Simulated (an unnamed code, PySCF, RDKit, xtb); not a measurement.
# [C2H6NaO2]+: from the formula to a structure

Given the formula [C2H6NaO2]+ (charge +1) and nothing else, which arrangement of the atoms is the most stable in the gas at 298.15 K, and what are its properties?

The funnel: GFN2-xTB relaxations, single points with a density functional, relaxations at PBE-D3(BJ)/def2-SVP, harmonic vibrations, and a last energy at a higher level. All values are calculated.

7 further runs of the same task are left out: 7 set aside as unsound or not needed.

**1. Candidates**

A program enumerates the bonding patterns with one Lewis structure each (two rings at most, one unusual centre or charged pair), with their diastereomers. O–O, O–halogen and N–halogen bonds and N–N–N chains are not drawn. That gives 15 candidates.

c014 OC[OH+][CH2][Na]; c090 O[C@H]([Na])C[OH2+]; c094 C[C@H]([OH2+])[O][Na]; c099 [OH2+]CO[CH2][Na]; c190 [OH2+]CC[O][Na]; c198 C[O+]([Na])CO; c291 O[C@H]([OH2+])[CH2][Na]; c461 C[C@H](O)[OH+][Na]; c492 C[OH+]C[O][Na]; c514 COC[OH+][Na]; c579 OCC[OH+][Na]; c602 C[C@](O)([OH2+])[Na]; c617 CO[C@H]([OH2+])[Na]; c771 C[OH+][C@H](O)[Na]; c981 OC[C@H]([OH2+])[Na].

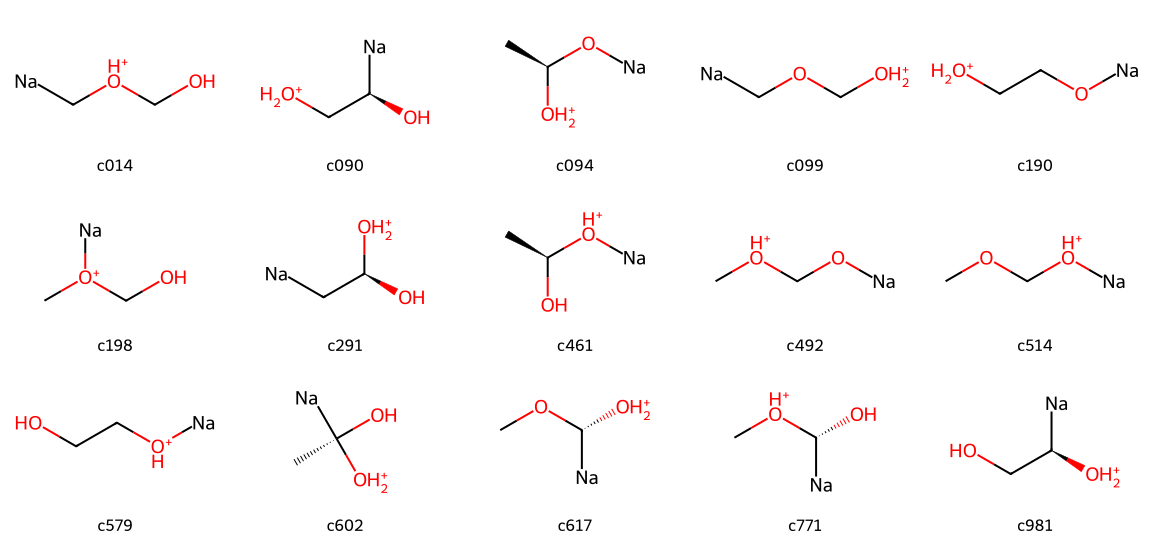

Structural formulas of the candidates.

Candidates are built by distance geometry, with a force field where one applies, in up to four conformers (letters a to d). 10 starts with atoms placed at random are added, to find patterns that the rules miss.

**2. First filter: tight binding**

All 52 starts are relaxed the same way. One of them, c857 (atoms placed at random), in full:

File start.xyz:

```xyz
11
c857
C      1.705300     0.713090    -1.464020
C     -1.081170     2.028320    -0.377780
Na    -0.521350    -0.335070     0.737910
O      1.598200     1.535530     0.895140
O     -2.053300     1.088620     0.282480
H      1.347700     2.272250     0.467130
H      0.979160    -0.539500    -0.082730
H      0.233760     1.166350    -0.829100
H      1.416620    -0.921380    -1.225170
H      1.686430    -0.396460     0.825700
H      0.740470     0.951360     2.397220
```

The run is started by

```sh
$ xtb start.xyz --gfn 2 --opt --chrg 1
```

The log of the run (excerpt; [...] marks lines left out):

```text
* xtb version 6.7.1
[...]
          :  # basis functions                  26          :
[...]
          :  # electrons                        26          :
[...]
          :  Hamiltonian                  GFN2-xTB          :
[...]
          :  net charge                          1          :
          :  unpaired electrons                  0          :
[...]
   *** convergence criteria satisfied after 19 iterations ***
[...]
   *** GEOMETRY OPTIMIZATION CONVERGED AFTER 97 ITERATIONS ***
[...]
   *** convergence criteria satisfied after 3 iterations ***
[...]
         ::                     SUMMARY                     ::
         :::::::::::::::::::::::::::::::::::::::::::::::::::::
         :: total energy             -15.261441231819 Eh    ::
         :: gradient norm              0.000202107845 Eh/a0 ::
         :: HOMO-LUMO gap              4.360551755453 eV    ::
         ::.................................................::
         :: SCC energy               -15.436327996338 Eh    ::
         :: -> isotropic ES            0.158743411811 Eh    ::
         :: -> anisotropic ES         -0.006211085223 Eh    ::
         :: -> anisotropic XC          0.006092836246 Eh    ::
         :: -> dispersion             -0.002928822245 Eh    ::
         :: repulsion energy           0.174886764519 Eh    ::
         :: add. restraining           0.000000000000 Eh    ::
         :: total charge               1.000000000000 e     ::
         :::::::::::::::::::::::::::::::::::::::::::::::::::::
[...]
        13        2.0000           -0.6128331             -16.6760 (HOMO)
        14                         -0.4525858             -12.3155 (LUMO)
[...]
          | TOTAL ENERGY              -15.261441231819 Eh   |
          | GRADIENT NORM               0.000202107845 Eh/α |
          | HOMO-LUMO GAP               4.360551755453 eV   |
           -------------------------------------------------
[...]
```

**3. What the search left**

49 of the 52 relaxations converged; 15 ended on a minimum already found. 34 distinct structures remain, the lowest 22 here:

| label | start | SMILES after | spin | energy (kcal/mol) | note |
| --- | --- | --- | --- | --- | --- |
| c461c | drawn | [CH3][CH]1[OH][Na][OH]1 ‡ | singlet | 0.0 | bonds changed |
| c579b | drawn | [CH2]1[CH2][OH][Na][OH]1 ‡ | singlet | 6.7 | bonds changed |
| c579d | drawn | [CH2]1[OH][Na]2[OH][CH2]12 ‡ | singlet | 6.8 | bonds changed |
| c094a | drawn | [CH3][CH][O][Na][OH2] ‡ | singlet | 9.7 | bonds changed |
| c514a | drawn | [CH3][O]1[CH2][OH][Na]1 ‡ | singlet | 10.3 | bonds changed |
| c198c | drawn | [CH3][O]1[CH2][OH][Na]1 ‡ | singlet | 11.7 | bonds changed |
| c190b | drawn | OCC[OH+][Na] | singlet | 20.1 | bonds changed |
| c579a | drawn | OCC[OH+][Na] | singlet | 20.2 |  |
| c099d | drawn | [OH2][Na][O]1[CH2][CH2]1 ‡ | singlet | 20.5 | bonds changed |
| c090c | drawn | [OH2][Na]1[H][CH][CH][OH]1 ‡ | singlet | 22.5 | bonds changed |
| c090a | drawn | [OH2][Na]1[H][CH][CH][OH]1 ‡ | singlet | 22.5 | bonds changed |
| c291c | drawn | [CH2][CH][OH][Na][OH2] ‡ | singlet | 23.2 | bonds changed |
| c492c | drawn | [CH2][O][Na][OH][CH3] ‡ | singlet | 31.8 | bonds changed |
| c492d | drawn | [CH2][O][Na].[CH3][OH] ‡ | singlet | 40.9 | fell apart |
| c974 | random | [CH2][C][O][Na][OH2].[H][H] ‡ | singlet | 44.3 | loosely bound |
| c857 | random | [CH4][Na]1([OH2])[C][O]1 ‡ | singlet | 54.1 |  |
| c602a | drawn | [CH3][C]([OH])[Na][OH2] ‡ | singlet | 58.8 | bonds changed |
| c617a | drawn | [CH3][O][CH][Na][OH2] ‡ | singlet | 64.7 | bonds changed |
| c099b | drawn | [CH2][O][CH2][Na][OH2] ‡ | singlet | 65.6 | bonds changed |
| c099c | drawn | [CH2][O][CH2][Na][OH2] ‡ | singlet | 65.6 | bonds changed |
| c450 | random | [CH2][O][Na][O][CH2].[H][H] ‡ | singlet | 67.1 | loosely bound |
| c190a | drawn | [OH2+]CC[O][Na] | singlet | 68.8 |  |

‡ marks the bonded skeleton alone, with all bonds drawn single: no Lewis structure was assigned that passes a check against the bond lengths.

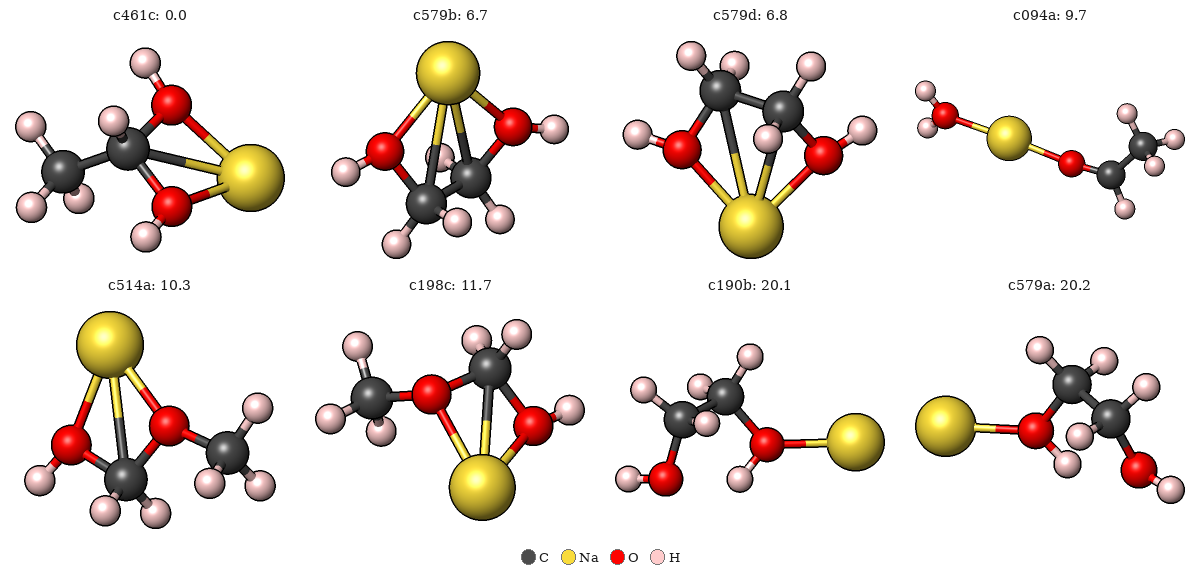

The 8 lowest minima that did not fall apart, with their GFN2-xTB energies in kcal/mol.

**4. Screening with a density functional**

A choice of the minima (the low ones first, few conformers of a pattern, up to a cap) and the lowest that fell apart get a single point at r2SCAN-D4/def2-SVP on the tight-binding geometry, and one at HF/STO-3G for comparison. The lowest singlets are also tried as triplets at the same geometry (label ending in t). The first, c461c:

File input.yaml:

```yaml
crystal:
  periodic: [false, false, false]
  atoms:
    - {symbol: C, position_ang: [-0.066561, 0.315286, 0.048664]}
    - {symbol: C, position_ang: [0.630727, -0.001789, -1.264677]}
    - {symbol: Na, position_ang: [0.730725, 1.841115, -3.096779]}
    - {symbol: O, position_ang: [1.681643, 0.906456, -1.526055]}
    - {symbol: O, position_ang: [-0.236010, 0.173849, -2.367539]}
    - {symbol: H, position_ang: [-0.437754, 1.341856, 0.024472]}
    - {symbol: H, position_ang: [-0.902481, -0.360301, 0.210111]}
    - {symbol: H, position_ang: [0.621400, 0.206268, 0.882958]}
    - {symbol: H, position_ang: [1.026312, -1.036341, -1.266017]}
    - {symbol: H, position_ang: [2.340302, 0.792192, -0.828756]}
    - {symbol: H, position_ang: [-0.948278, -0.472763, -2.279828]}
basis:
  gaussian: {orbitals: def2-SVP}
total_charge: 1
magnetization: {spin_polarized: false}
hamiltonian: {xc: {name: r2SCAN}, dispersion: d4}
scf: {lower_state_search: off}
```

The run is started by

```sh
$ dft run input.yaml --threads 2 --pin off --max-ram 4350MiB --events-out events.jsonl --progress --plain --runs-dir runs
```

The log of the run (excerpt; [...] marks lines left out):

```text
Warning: RAYON_NUM_THREADS=2 ignored (pool sized by the plan → 2); use --threads N
Functional definition: r2SCAN
  name "r2SCAN"
[...]
1125 factors; their error is unknown
[...]
mean field -10667.47393702 eV, -392.0224365120 hartree, gradient 2.9e-6 eV, S^2 0.000000; 0 other end points of the search recorded, 0 dependent functions left out
reference -10667.47395579 eV, -392.0224372017 hartree; 22, 22 occupied and 79, 79 virtual orbitals, 1125 factors
Total energy: -10667.51380779 eV, -392.0239017356 hartree
Checks for a lower state left out: stability, starts, cluster_reference, orbital_swaps, neighbouring_geometries, increment
```

It took 1.6 s on 2 threads of Arm Neoverse V2, shared host.

Relative energies in kcal/mol, each column from its lowest structure that stays in one piece:

| label | SMILES | spin | GFN2-xTB | HF/STO-3G | r2SCAN-D4/def2-SVP |
| --- | --- | --- | --- | --- | --- |
| c094a | [CH3][CH][O][Na][OH2] ‡ | singlet | 9.7 | 24.1 | 0.0 |
| c461c | [CH3][CH]1[OH][Na][OH]1 ‡ | singlet | 0.0 | 0.0 | 4.5 |
| c579d | [CH2]1[OH][Na]2[OH][CH2]12 ‡ | singlet | 6.8 | 3.0 | 12.4 |
| c579b | [CH2]1[CH2][OH][Na][OH]1 ‡ | singlet | 6.7 | 1.8 | 12.7 |
| c514a | [CH3][O]1[CH2][OH][Na]1 ‡ | singlet | 10.3 | 2.4 | 18.7 |
| c090c | [OH2][Na]1[H][CH][CH][OH]1 ‡ | singlet | 22.5 | 44.0 | 19.7 |
| c090a | [OH2][Na]1[H][CH][CH][OH]1 ‡ | singlet | 22.5 | 43.7 | 20.1 |
| c291c | [CH2][CH][OH][Na][OH2] ‡ | singlet | 23.2 | 41.9 | 20.5 |
| c579a | OCC[OH+][Na] | singlet | 20.2 | 22.7 | 21.5 |
| c190b | OCC[OH+][Na] | singlet | 20.1 | 23.2 | 21.5 |
| c198c | [CH3][O]1[CH2][OH][Na]1 ‡ | singlet | 11.7 | 6.6 | 22.5 |
| c099d | [OH2][Na][O]1[CH2][CH2]1 ‡ | singlet | 20.5 | 34.9 | 29.8 |
| c492d | [CH2][O][Na].[CH3][OH] ‡ | singlet | 40.9 | 68.5 | 40.6 |
| c094at | [CH3][CH][O][Na][OH2] ‡ | triplet | – | – | 90.3 |
| c461ct | [CH3][CH]1[OH][Na][OH]1 ‡ | triplet | – | – | 171.8 |
| c579dt | [CH2]1[OH][Na]2[OH][CH2]12 ‡ | triplet | – | – | 179.0 |

‡ marks the bonded skeleton alone, with all bonds drawn single: no Lewis structure was assigned that passes a check against the bond lengths.

**5. Patterns that tight binding lost**

Some ordinary bonding patterns rearranged or fell apart under GFN2-xTB. Their starts are relaxed at r2SCAN-D4/def2-SVP instead (label ending in r). The first, c090ar:

File input.yaml:

```yaml
crystal:
  periodic: [false, false, false]
  atoms:
    - {symbol: C, position_ang: [1.189709, 0.191758, 1.126517]}
    - {symbol: C, position_ang: [1.233149, 1.745316, 0.871566]}
    - {symbol: Na, position_ang: [-0.758425, -0.606566, 0.378685]}
    - {symbol: O, position_ang: [2.235973, -0.412153, 0.313762]}
    - {symbol: O, position_ang: [0.949526, 2.080680, -0.476862]}
    - {symbol: H, position_ang: [1.830136, -1.266242, 0.055244]}
    - {symbol: H, position_ang: [1.334003, 0.001942, 2.138486]}
    - {symbol: H, position_ang: [0.475831, 2.204212, 1.576317]}
    - {symbol: H, position_ang: [2.249406, 2.148749, 1.154610]}
    - {symbol: H, position_ang: [0.818937, 3.087258, -0.505070]}
    - {symbol: H, position_ang: [1.686758, 1.880418, -0.968693]}
basis:
  gaussian: {orbitals: def2-SVP}
relax: {f_tol: 0.01}
scf: {lower_state_search: off}
hamiltonian: {xc: r2scan, dispersion: d4}
total_charge: 1
```

The run is started by

```sh
$ dft run input.yaml --threads 2 --pin off --max-ram 4350MiB --events-out events.jsonl --progress --plain --runs-dir runs
```

The log of the run (excerpt; [...] marks lines left out):

```text
Warning: RAYON_NUM_THREADS=2 ignored (pool sized by the plan → 2); use --threads N
[...]
[... 2 set-up lines as earlier in the session ...]
[...]
1125 factors; their error is unknown
[...]
mean field -10662.02883960 eV, -391.8223328725 hartree, gradient 2.7e-6 eV, S^2 0.000000; 0 other end points of the search recorded, 0 dependent functions left out
[...]
reference -10662.02885732 eV, -391.8223335237 hartree; 22, 22 occupied and 79, 79 virtual orbitals, 1125 factors
[...]
Atom 7 at     1.010324     1.647316     3.198009 Å, force    -0.000725    -0.000722     0.000235 eV/Å
Atom 8 at     2.149211     1.891750     1.731892 Å, force    -0.003653    -0.004041     0.003259 eV/Å
Atom 9 at    -0.156006     3.036507    -2.238047 Å, force    -0.001273     0.002658    -0.001444 eV/Å
Atom 10 at     1.159965     2.720280    -2.944557 Å, force    -0.001794     0.001019     0.000291 eV/Å
Dipole moment:    -0.260884     0.076282    -0.786605 e Å
Checks for a lower state left out: stability, starts, cluster_reference, orbital_swaps, neighbouring_geometries, increment
```

Run time: 2 min. Hardware: 2 threads of Arm Neoverse V2, shared host.

Energies at r2SCAN-D4/def2-SVP after that relaxation, from the lowest structure of the screen (which was not relaxed at this level):

| label | SMILES | spin | energy (kcal/mol) |
| --- | --- | --- | --- |
| c090ar | [CH2][CH][OH][Na][OH2] ‡ | singlet | 14.8 |
| c099ar | [OH2][Na]1[CH2]2[O][CH2]21 ‡ | singlet | 48.1 |

‡ marks the bonded skeleton alone, with all bonds drawn single: no Lewis structure was assigned that passes a check against the bond lengths.

(Part 1 of 3 ends here.)
